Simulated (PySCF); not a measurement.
**C$_{6}$H$_{10}$O$_{2}$S$_{2}$: density, localisation and related maps**

```xyz
20

C     3.4580   -0.2638    0.2467
C     2.1321   -0.5529   -0.4009
O     1.9724   -1.0779   -1.4676
O     1.1232   -0.1317    0.3816
C    -0.2118   -0.3378   -0.0944
C    -0.5831    0.7915   -1.0519
S    -2.1834    0.5004   -1.8595
C    -3.2133    0.4616   -0.3683
S    -2.7931   -0.9038    0.7480
C    -1.0992   -0.3800    1.1428
H     3.6558    0.8042    0.1826
H     3.4283   -0.5429    1.2959
H     4.2414   -0.8067   -0.2727
H    -0.2538   -1.2943   -0.6329
H     0.1456    0.8425   -1.8602
H    -0.6167    1.7489   -0.5270
H    -4.2392    0.3084   -0.6908
H    -3.1139    1.4056    0.1660
H    -0.7151   -1.1135    1.8501
H    -1.1330    0.5991    1.6244
```

Geometry: GFN2-xTB.

Level of theory: WP04/6-31G*, SCF density, gas phase, non-relativistic (PySCF).

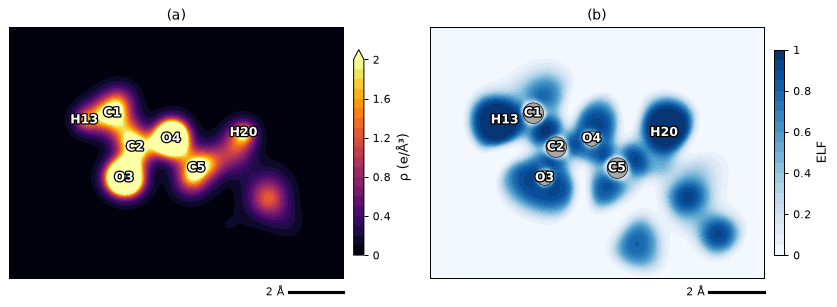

Figure 1. (a) total electron density; (b) ELF on the plane of atoms O3, C2 and O4. Grey discs cover the atomic cores in the ELF map.

Read the bonding off the picture.

The section cuts through C, O and H sites. C–O (1.20 Å): ρ at the midpoint is about 3.4 e/Å³; the ELF peaks at about 0.85 between the atoms: a short, multiple covalent bond. C–C (1.50 Å): the density is about 1.8 e/Å³ at the midpoint; the ELF peaks at about 0.95 between the atoms: localised, covalent bonding. C–H (1.09 Å): ρ is about 2.1 e/Å³ halfway; the ELF climbs to about 1 towards the hydrogen, as it does in any bond to H (a covalent bond by its length). C–O (1.34 Å): the density is about 2.4 e/Å³ at the midpoint, with its minimum of 2 e/Å³ about 0.5 Å from C; the ELF peaks at about 0.85 between the atoms, as expected for a shared but strongly polarised pair. The ELF also peaks beside O3 and O4, away from the bonds: lone-pair regions.

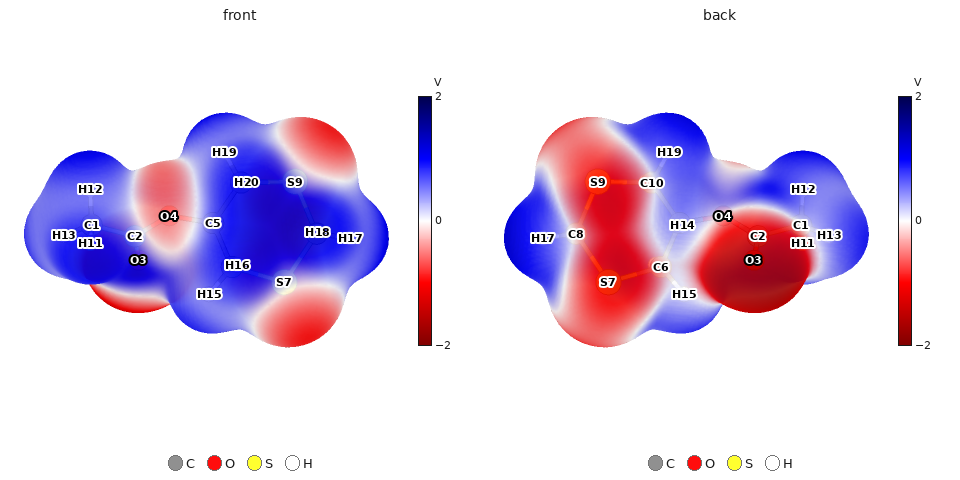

Figure 2. The electrostatic potential painted on the density surface at 0.002 e/bohr³, seen from the front and from behind; red is negative and blue positive.

Where is the surface potential most negative and most positive?

The most negative region (about −1.7 V) lies over O3, the most positive (about +1.2 V) over H17, H18 and H20. O3 is a likely acceptor of a hydrogen bond.

Run time: the WP04/6-31G* NMR shielding run behind this (20 atoms in its input) took 71 s (wall time) on one thread of Intel Xeon Platinum 8488C, with a peak memory of 0.8 GiB. The host was shared with other jobs.
